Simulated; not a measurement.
# States layer by layer in Cu(531)

The density of states of Cu(531), projected onto the atoms of each layer (PBE-D3(BJ), 14 × 14 k-points in the plane). Symbols along the top name the layers, the dashed line is the Fermi level. The brightest or darkest 1 % of values share one colour.

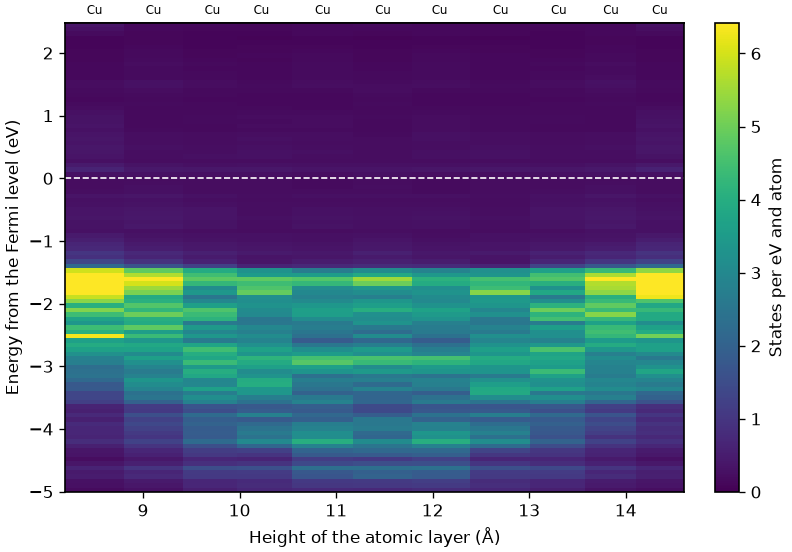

Within 1 eV of the Fermi level the lowest layer holds 0.33 states per eV and atom, the topmost 0.32 and the middle one 0.23. Near the lower face the layers keep the bulk's spacing, near the upper one they are relaxed. Only some of the empty bands were computed, so the map stops below the last of them and may lack states near its top.

Measured cost: 5.3 min on 4 threads of Arm Neoverse V2, shared host (SCF and DOS, PBE-D3(BJ), Cu, 11 atoms, k-mesh 14×14×1, cutoff 420 eV).
